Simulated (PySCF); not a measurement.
**C4H5NS: NMR shifts at several levels of theory**

How much do the NMR shifts of C4H5NS (`Nc1ccsc1`) depend on the level of theory, and what does each level cost?

The runs use PySCF 2.14.0, with density-fitted response routines of our own; the level of theory stands in each step. All values are computed, except where a source is named. Atoms count from 0, in the outputs and in this text.

## 1. Starting geometry

11 atoms, charge 0, multiplicity 1; geometry from: MMFF94s.

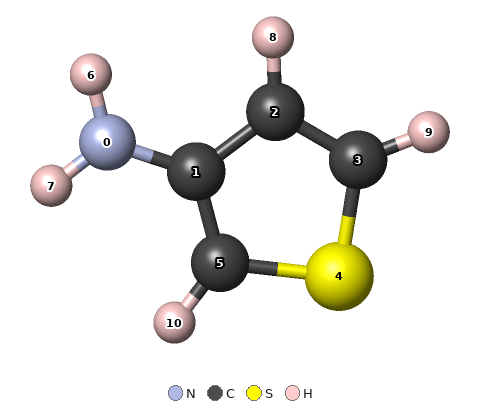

As it starts; nitrogen light blue, carbon dark grey, sulfur yellow, hydrogen pink, atoms numbered.

## 2. Relaxing the molecule at PBE0-D3(BJ)/def2-SVP

What the job is given:

```
{"job": {"xc": "PBE0", "basis": "def2-SVP", "d3": "d3bj", "grid": 1, "kind": "geom"}, "charge": 0, "multiplicity": 1}
N      1.762248    -0.154944     0.240575
C      0.459457     0.061203    -0.004633
C     -0.580506    -0.778108     0.470448
C     -1.823076    -0.329212     0.075644
S     -1.722451     1.099329    -0.863554
C     -0.012965     1.119196    -0.742999
H      2.094821    -0.941971     0.788361
H      2.496761     0.454127    -0.105758
H     -0.438501    -1.667027     1.070877
H     -2.786264    -0.769670     0.292304
H      0.550477     1.907078    -1.221265
```

On the command line:

```console
OMP_NUM_THREADS=1 python probes_run.py task.json out
```

This one command runs all jobs of the session in turn.

Output:

```text
step   0  E = -607.70813154  max force = 0.042237
step   1  E = -607.70999163  max force = 0.007469
step   2  E = -607.71000989  max force = 0.004588
step   3  E = -607.71014204  max force = 0.001637
step   4  E = -607.71015249  max force = 0.000507
step   5  E = -607.71015654  max force = 0.000391
optimisation converged
```

Run time: 25 s. Hardware: 1 thread of Intel Xeon Platinum 8488C, shared host; peak memory 0.47 GiB.

The steps of the relaxation:

```csv
step,energy from step 0 (eV),largest force component (eV/Å)
0,0.0000,2.1719
1,-0.0506,0.3841
2,-0.0511,0.2359
3,-0.0547,0.0842
4,-0.0550,0.0261
5,-0.0551,0.0201
```

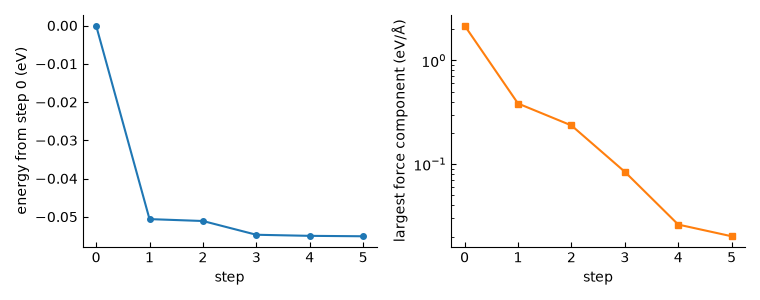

Energy and force, step by step.

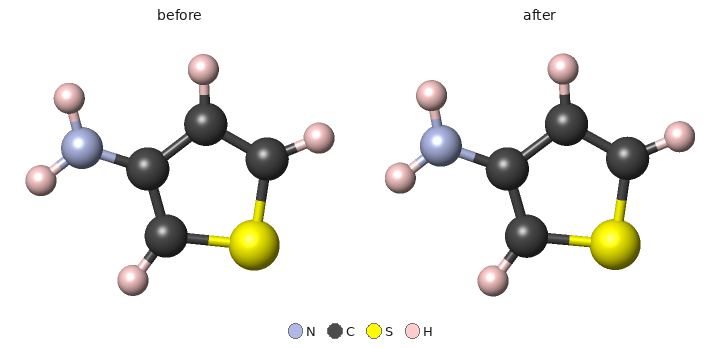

Before and after, at one scale.

Distances of close pairs at the start and the end, largest changes first:

```csv
bond,before (Å),after (Å),change (Å)
N0–C1,1.343,1.371,+0.028
C1–C2,1.418,1.435,+0.017
C2–C3,1.379,1.368,-0.011
S4–C5,1.714,1.724,+0.010
C2–H8,1.082,1.092,+0.010
N0–H6,1.015,1.006,-0.009
N0–H7,1.015,1.006,-0.009
C5–H10,1.080,1.088,+0.008
```

The final coordinates are the input of the step that follows.

```csv
at the end point,value
point group (found at 0.08 Å tolerance),Cs
"rotational constants (GHz, main isotopes)","7.156, 2.521, 1.864"
dipole moment (D),2.29
```

## 3. NMR shieldings: KT2/pcSseg-2

What the job is given:

```
{"job": {"kind": "nmr", "xc": "KT2", "basis": "pcSseg-2", "pop": false}, "charge": 0, "multiplicity": 1}
N      1.792257    -0.175851     0.255082
C      0.471976     0.076721    -0.013094
C     -0.590548    -0.766269     0.456888
C     -1.827376    -0.326402     0.071567
S     -1.736185     1.106122    -0.860410
C     -0.016058     1.139193    -0.747531
H      2.059104    -0.977945     0.799657
H      2.517575     0.431409    -0.086946
H     -0.428918    -1.663041     1.058021
H     -2.792185    -0.779895     0.294018
H      0.551812     1.935280    -1.225525
```

Level: GIAO KT2/pcSseg-2 NMR shielding, non-relativistic, gas phase.

Output:

```text
coarse grid: 10136 points
cycle   1  E = -615.1657468123  dE =  9.092e-01  |g| = 5.366e-01  |ddm| = 2.843e+00
cycle   2  E = -615.0233087501  dE =  1.424e-01  |g| = 9.032e-01  |ddm| = 1.134e+00
cycle   3  E = -615.2296529399  dE = -2.063e-01  |g| = 1.859e-01  |ddm| = 8.766e-01
cycle   4  E = -615.2394270934  dE = -9.774e-03  |g| = 6.055e-02  |ddm| = 2.427e-01
cycle   5  E = -615.2403174952  dE = -8.904e-04  |g| = 2.359e-02  |ddm| = 5.957e-02
cycle   6  E = -615.2404323912  dE = -1.149e-04  |g| = 1.002e-02  |ddm| = 2.319e-02
cycle   7  E = -615.2404544175  dE = -2.203e-05  |g| = 4.086e-03  |ddm| = 1.014e-02
cycle   8  E = -615.2404590271  dE = -4.610e-06  |g| = 7.353e-04  |ddm| = 3.709e-03
final grid: 94432 points
cycle   9  E = -615.2720486537  dE = -3.516e-04  |g| = 1.736e-02  |ddm| = 2.810e-01
cycle  10  E = -615.2717895365  dE =  2.591e-04  |g| = 3.358e-02  |ddm| = 4.182e-02
cycle  11  E = -615.2720919896  dE = -3.025e-04  |g| = 7.303e-03  |ddm| = 3.617e-02
cycle  12  E = -615.2721064602  dE = -1.447e-05  |g| = 2.941e-03  |ddm| = 8.262e-03
cycle  13  E = -615.2721086576  dE = -2.197e-06  |g| = 6.009e-04  |ddm| = 2.384e-03
cycle  14  E = -615.2721087212  dE = -6.364e-08  |g| = 3.313e-04  |ddm| = 6.634e-04
cycle  15  E = -615.2721087492  dE = -2.797e-08  |g| = 9.307e-05  |ddm| = 2.998e-04
cycle  16  E = -615.2721087511  dE = -1.979e-09  |g| = 3.093e-05  |ddm| = 8.818e-05
cycle  17  E = -615.2721087514  dE = -2.445e-10  |g| = 3.540e-06  |ddm| = 2.888e-05
converged SCF energy = -615.2721087514

GIAO shielding tensors (ppm)
atom      isotropic    diamagn.    paramagn.     s11        s22        s33       span
  0 N      199.152     313.259    -114.107    155.630    181.097    260.730    105.100
  1 C       38.409     250.658    -212.248    -26.544     25.600    116.173    142.716
  2 C       67.441     256.078    -188.637      0.951     63.753    137.619    136.668
  3 C       58.568     257.418    -198.850    -25.753     56.799    144.657    170.410
  4 S      319.885    1058.910    -739.025    193.309    368.959    397.386    204.076
  5 C       92.499     260.852    -168.353     38.773     99.758    138.965    100.192
  6 H       27.572      31.444      -3.873     20.720     26.269     35.726     15.006
  7 H       27.569      31.098      -3.529     20.950     26.296     35.461     14.512
  8 H       24.759      31.577      -6.817     22.143     24.798     27.337      5.194
  9 H       24.315      28.986      -4.671     21.878     24.217     26.850      4.972
 10 H       25.651      32.012      -6.361     22.247     26.739     27.966      5.719
```

It took 53 s on 1 thread of Intel Xeon Platinum 8488C, shared host; peak memory 0.92 GiB.

Shifts follow as δ = σ(reference) − σ, with reference shieldings (ppm) from runs at the same level and on the same kind of geometry: 1H TMS 31.18, 13C TMS 182.3, 15N NH3 260.1, 33S CS2 525. The references are single molecules in the gas phase, so shifts against H2O, NH3, PH3, H3PO4 or CFCl3 are not on the usual liquid scales and can be off by tens of ppm. Atoms listed in one row are averaged.

```csv
atoms,environment,σ (ppm),δ (ppm)
C1,aromatic carbon bearing nitrogen,38.4,143.9
C3,aromatic CH next to the ring sulfur,58.6,123.7
C2,aromatic CH,67.4,114.8
C5,aromatic CH next to the ring sulfur,92.5,89.8
H9,hydrogen on an aromatic CH next to the ring sulfur,24.32,6.86
H8,hydrogen on an aromatic CH,24.76,6.42
H10,hydrogen on an aromatic CH next to the ring sulfur,25.65,5.53
"H6, H7",hydrogen on an aniline-type nitrogen,27.57,3.61
N0,aniline-type nitrogen,199.2,61.0
S4,aromatic ring sulfur,320,205
```

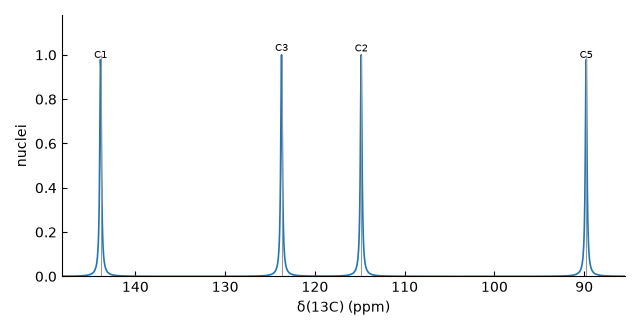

13C lines at the computed shifts, without couplings. Lines are broadened to a width of 0.22 ppm (Lorentzian).

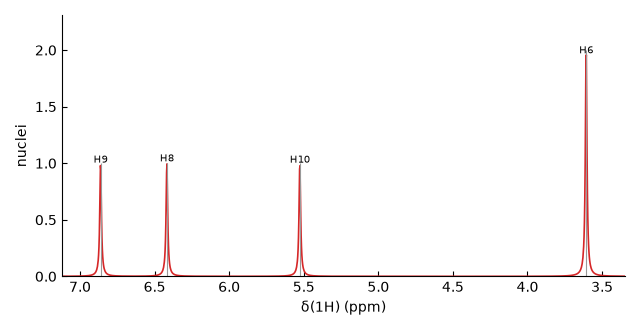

1H lines at the computed shifts, without couplings. Lines are broadened to a width of 0.01 ppm (Lorentzian).

Ring of atoms C1, C2, C3, S4, C5: NICS(0) -13.0, NICS(1) -8.6, NICS(1)zz -24.0 ppm (means of both faces).

## 4. Shielding tensors: KT3/pcSseg-2

Settings changed since step 3:

```diff
@@ -1,2 +1,2 @@
-{"job": {"kind": "nmr", "xc": "KT2", "basis": "pcSseg-2", "pop": false}, "charge": 0, "multiplicity": 1}
+{"job": {"kind": "nmr", "xc": "KT3", "basis": "pcSseg-2", "pop": false}, "charge": 0, "multiplicity": 1}
 N      1.792257    -0.175851     0.255082
```

Level: GIAO KT3/pcSseg-2 NMR shielding, non-relativistic, gas phase.

Output:

```text
coarse grid: 10136 points
cycle   1  E = -614.5639161244  dE =  9.016e-01  |g| = 5.535e-01  |ddm| = 2.767e+00
cycle   2  E = -614.4033125673  dE =  1.606e-01  |g| = 9.443e-01  |ddm| = 1.215e+00
cycle   3  E = -614.6329157095  dE = -2.296e-01  |g| = 1.913e-01  |ddm| = 9.436e-01
cycle   4  E = -614.6433016728  dE = -1.039e-02  |g| = 6.339e-02  |ddm| = 2.482e-01
cycle   5  E = -614.6442640541  dE = -9.624e-04  |g| = 2.538e-02  |ddm| = 6.152e-02
cycle   6  E = -614.6443973347  dE = -1.333e-04  |g| = 1.057e-02  |ddm| = 2.460e-02
cycle   7  E = -614.6444219456  dE = -2.461e-05  |g| = 4.352e-03  |ddm| = 1.059e-02
cycle   8  E = -614.6444271681  dE = -5.223e-06  |g| = 7.680e-04  |ddm| = 3.890e-03
final grid: 94432 points
cycle   9  E = -614.6698969793  dE = -3.479e-04  |g| = 6.430e-03  |ddm| = 2.288e-01
cycle  10  E = -614.6698942332  dE =  2.746e-06  |g| = 4.640e-03  |ddm| = 6.223e-03
cycle  11  E = -614.6698923953  dE =  1.838e-06  |g| = 4.882e-03  |ddm| = 7.516e-03
cycle  12  E = -614.6698990639  dE = -6.669e-06  |g| = 1.000e-03  |ddm| = 4.555e-03
cycle  13  E = -614.6698993159  dE = -2.520e-07  |g| = 2.052e-04  |ddm| = 8.368e-04
cycle  14  E = -614.6698993225  dE = -6.613e-09  |g| = 1.168e-04  |ddm| = 1.843e-04
cycle  15  E = -614.6698993258  dE = -3.282e-09  |g| = 2.093e-05  |ddm| = 9.333e-05
cycle  16  E = -614.6698993259  dE = -1.232e-10  |g| = 7.693e-06  |ddm| = 2.740e-05
converged SCF energy = -614.6698993259

GIAO shielding tensors (ppm)
atom      isotropic    diamagn.    paramagn.     s11        s22        s33       span
  0 N      198.706     313.631    -114.925    155.454    179.530    261.133    105.679
  1 C       39.180     254.401    -215.222    -25.645     26.353    116.831    142.476
  2 C       67.372     257.028    -189.656      0.413     64.407    137.295    136.882
  3 C       58.824     257.873    -199.048    -25.273     57.774    143.971    169.244
  4 S      326.083    1059.229    -733.146    200.268    376.268    401.714    201.445
  5 C       92.025     261.463    -169.438     38.339     99.329    138.407    100.068
  6 H       27.718      31.441      -3.723     20.913     26.393     35.849     14.937
  7 H       27.734      30.961      -3.227     21.145     26.470     35.588     14.442
  8 H       24.955      31.741      -6.786     22.351     24.987     27.528      5.177
  9 H       24.505      29.169      -4.663     22.082     24.443     26.990      4.908
 10 H       25.853      32.315      -6.462     22.438     26.988     28.134      5.696
```

Wall time 52 s (1 thread of Intel Xeon Platinum 8488C, shared host); peak memory 0.93 GiB.

This run: δ C1 142.1, C3 122.5, C2 113.9, C5 89.3, H9 6.85, H8 6.40 ppm.

(Continued in part 2 of 2.)
